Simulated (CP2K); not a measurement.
# GeH2O2 (SMILES [OH][Ge][OH]) at PM6

Aim: the energy difference between two shapes of GeH2O2 at PM6, from 2 runs. 

The results are computed with CP2K 2026.2.

3 further runs of the same task are left out: 2 that didn't finish, 1 set aside as unsound or not needed.

## 1. The structure to begin with

GeH2O2 has 5 atoms, charge 0, and is taken as a singlet. SMILES: `[OH][Ge][OH]`. Geometry: relaxed at PBE0-D4/def2-TZVP. This is one conformer, not always the lowest.

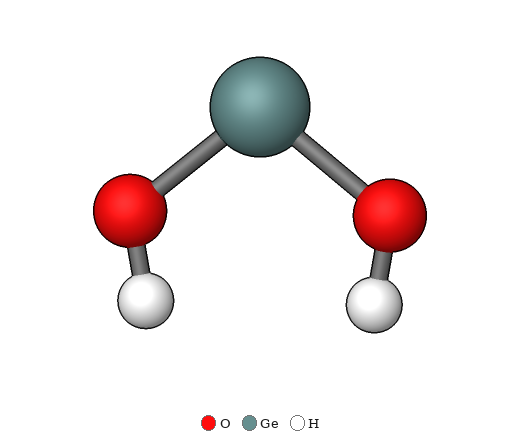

Viewed from a chosen angle; oxygen red, germanium teal, hydrogen white.

## 2. Energy and gradient at PM6

Contents of mol.inp:

```
&force_eval
   method QS
   &dft
      # Quickstep
      &qs
         method PM6
         eps_default 1.0E-10
         &se
            &coulomb
               cutoff [angstrom] 50
               rc_range [angstrom] 0
            &end
            &exchange
               cutoff [angstrom] 50
               rc_range [angstrom] 0
            &end
         &end
      &end
      &poisson
         periodic NONE
         poisson_solver ANALYTIC
      &end
      &scf
         scf_guess ATOMIC
         eps_scf 1.0E-07
         max_scf 150
         added_mos 4
         &diagonalization
            algorithm STANDARD
         &end
         &mixing
            method DIRECT_P_MIXING
            alpha 0.4
         &end
      &end
      # extra output
      &print
         &moments
            periodic F
            reference COM
            max_moment 1
         &end
         &mo ON
            energies T
            occupation_numbers T
            ndigits 6
            &each
               qs_scf 0
            &end
            add_last NUMERIC
         &end
         &hirshfeld OFF
         &end
      &end
   &end
   # structure
   &subsys
      # vacuum box
      &cell
         abc 18.7 17.4 17.8
         periodic NONE
      &end
      &coord
         O      7.996300     8.773000     8.575700
         Ge     9.020900     7.976700     9.808400
         O     10.619200     8.730200     9.523300
         H      8.396400     9.423300     7.991600
         H     10.703700     9.385700     8.825200
      &end
   &end
   # extra output
   &print
      &forces ON
      &end
   &end
&end

&global
   project_name mol
   run_type ENERGY_FORCE
   print_level MEDIUM
&end
```

Launch:

```sh
$ OMP_NUM_THREADS=1 cp2k.psmp -i mol.inp -o mol.out
```

The program printed:

```text
CP2K| version string:                                       CP2K version 2026.2
[...]
 GLOBAL| Method name                                                        CP2K
[...]
 GLOBAL| Run type                                                   ENERGY_FORCE
[...]
                             - Atoms:                                          5
[...]
                             - Spherical basis functions:                     14
[...]
 Number of electrons:                                                         18
[...]
     1 P_Mix/Diag. 0.40E+00    0.0     0.82140696       -22.0712966766 -2.21E+01
[...]
    16 DIIS/Diag.  0.41E-07    0.0     0.00000007       -25.4142927833 -3.45E-13
  *** SCF run converged in    16 steps ***
  Core-core repulsion energy [eV]:                            701.74869373879187
  Core Hamiltonian energy [eV]:                             -1184.27882500525152
  Two-electron integral energy [eV]:                         -418.05589020470876
  Electronic energy [eV]:                                   -1393.30677010760564
  Total energy [eV]:                                         -691.55807636881400
  Atomic reference energy [eV]:                               686.98619574160386
  Heat of formation [kcal/mol]:                              -105.43008023871582
[...]
 SE_DIPOLE| Moment [Debye]         -0.25164678      -0.67331506       0.66672877
 SE_DIPOLE| Derivative [a.u.]       0.00000000       0.00000000       0.00000000
 ENERGY| Total FORCE_EVAL ( QS ) energy [hartree]            -25.414292783282718
 FORCES| Atomic forces [hartree/bohr]
 FORCES|   Atom     x               y               z               |f|
 FORCES|      1  2.63685918E-02  7.84730464E-03  2.81672664E-04   2.75129453E-02
 FORCES|      2 -2.20960413E-03 -5.94932110E-03  5.88793249E-03   8.65705036E-03
 FORCES|      3 -2.02333556E-02  8.60546751E-03 -1.65496421E-02   2.75196912E-02
 FORCES|      4 -1.54804724E-02 -5.02736190E-03  3.03151564E-04   1.62791675E-02
 FORCES|      5  1.15548404E-02 -5.47608916E-03  1.00768854E-02   1.62802183E-02
 FORCES| Sum    -1.87350135E-16  1.24900090E-16  3.05311332E-16
 FORCES| Total atomic force                                       3.79361457E-16
[...]
```

Wall time 0.88 s (1 thread of Intel Xeon Platinum 8488C (Sapphire Rapids), shared host); peak memory 0.19 GiB.

## 3. The distorted shape at the same level

Contents of qs.inp:

```
&GLOBAL
    PROJECT_NAME qs
    RUN_TYPE ENERGY_FORCE
    PRINT_LEVEL MEDIUM
&END GLOBAL

&FORCE_EVAL
    METHOD QUICKSTEP
    &DFT
        CHARGE 0
        MULTIPLICITY 1
        &QS
            METHOD PM6
            EPS_DEFAULT 1.0E-10
            &SE
                &COULOMB
                    CUTOFF [angstrom] 50
                    RC_RANGE [angstrom] 0
                &END COULOMB
                &EXCHANGE
                    CUTOFF [angstrom] 50
                    RC_RANGE [angstrom] 0
                &END EXCHANGE
            &END SE
        &END QS
        &POISSON
            PERIODIC NONE
            POISSON_SOLVER ANALYTIC
        &END POISSON
        &SCF
            SCF_GUESS ATOMIC
            EPS_SCF 1.0E-07
            MAX_SCF 150
            ADDED_MOS 4
            &DIAGONALIZATION
                ALGORITHM STANDARD
            &END DIAGONALIZATION
            &MIXING
                METHOD DIRECT_P_MIXING
                ALPHA 0.4
            &END MIXING
        &END SCF
        &PRINT
            &MOMENTS
                PERIODIC F
                REFERENCE COM
                MAX_MOMENT 1
            &END MOMENTS
            &MO ON
                ENERGIES T
                OCCUPATION_NUMBERS T
                NDIGITS 6
                &EACH
                    QS_SCF 0
                &END EACH
                ADD_LAST NUMERIC
            &END MO
            &HIRSHFELD OFF
            &END HIRSHFELD
        &END PRINT
    &END DFT
    &SUBSYS
        &CELL
            ABC [angstrom] 18.7 17.4 17.7
            PERIODIC NONE
        &END CELL
        &COORD
            O      7.985474     8.818900     8.524868
            Ge     9.110044     7.997492     9.704210
            O     10.678570     8.699453     9.634250
            H      8.429572     9.402508     7.995790
            H     10.714526     9.310886     8.834344
        &END COORD
    &END SUBSYS
    &PRINT
        &FORCES ON
        &END FORCES
    &END PRINT
&END FORCE_EVAL
```

Launch:

```sh
$ OMP_NUM_THREADS=1 cp2k.psmp -i qs.inp > qs.out 2>&1
```

The program printed:

```text
CP2K| version string:                                       CP2K version 2026.2
[...]
 GLOBAL| Method name                                                        CP2K
[...]
 GLOBAL| Run type                                                   ENERGY_FORCE
[...]
                             - Atoms:                                          5
[...]
                             - Spherical basis functions:                     14
[...]
 Number of electrons:                                                         18
[...]
     1 P_Mix/Diag. 0.40E+00    0.0     0.80379854       -22.0306234989 -2.20E+01
[...]
    21 DIIS/Diag.  0.43E-07    0.0     0.00000004       -25.3964507907 -4.26E-14
  *** SCF run converged in    21 steps ***
  Core-core repulsion energy [eV]:                            699.57612055018365
  Core Hamiltonian energy [eV]:                             -1181.97244856049383
  Two-electron integral energy [eV]:                         -417.35248609864584
  Electronic energy [eV]:                                   -1390.64869160981675
  Total energy [eV]:                                         -691.07257105963322
  Atomic reference energy [eV]:                               686.98619574160386
  Heat of formation [kcal/mol]:                               -94.23406094665341
[...]
 SE_DIPOLE| Moment [Debye]         -1.08840301      -0.76616058       1.14187215
 SE_DIPOLE| Derivative [a.u.]       0.00000000       0.00000000       0.00000000
 ENERGY| Total FORCE_EVAL ( QS ) energy [hartree]            -25.396450790690906
 FORCES| Atomic forces [hartree/bohr]
 FORCES|   Atom     x               y               z               |f|
 FORCES|      1  3.13333346E-02 -1.18775026E-02  1.88428023E-02   3.84435186E-02
 FORCES|      2 -4.76596715E-02 -3.42804178E-02  2.37298209E-02   6.33221583E-02
 FORCES|      3  3.51624838E-03  3.04414384E-02 -4.10204743E-02   5.12027781E-02
 FORCES|      4 -1.06192386E-02  1.84969153E-02 -2.12630792E-02   3.01168166E-02
 FORCES|      5  2.34293271E-02 -2.78043330E-03  1.97109303E-02   3.07438604E-02
 FORCES| Sum    -2.25514052E-16  0.00000000E+00  1.11022302E-16
 FORCES| Total atomic force                                       2.51361372E-16
[...]
```

Run time: 0.9 s. Hardware: 1 thread of Intel Xeon Platinum 8488C (Sapphire Rapids), shared host; peak memory 0.18 GiB.

## 4. What came out

Level: PM6.

| quantity | value |
| --- | --- |
| first shape: total energy | -25.41429 Eh |
| first shape: dipole moment | 0.98 D |
| first shape: HOMO energy | -9.75 eV |
| first shape: LUMO energy | -0.39 eV |
| first shape: HOMO–LUMO gap | 9.36 eV |
| first shape: heat of formation at this unrelaxed shape | -105.4 kcal/mol |
| first shape: largest force on an atom | 1.415 eV/Å |
| distorted shape: total energy | -25.39645 Eh |
| distorted shape: dipole moment | 1.75 D |
| distorted shape: HOMO energy | -9.45 eV |
| distorted shape: LUMO energy | -0.50 eV |
| distorted shape: HOMO–LUMO gap | 8.95 eV |
| distorted shape: heat of formation at this unrelaxed shape | -94.2 kcal/mol |
| distorted shape: largest force on an atom | 3.256 eV/Å |
| energy change with the atoms displaced | 0.486 eV |

What this shows: With the atoms displaced the energy rises by 0.49 eV (11.2 kcal/mol). The first shape isn't relaxed at this level, so the change isn't measured from a minimum. The largest force (first shape) is 1.42 eV/Å: the shape isn't a stationary point for this species at this level.
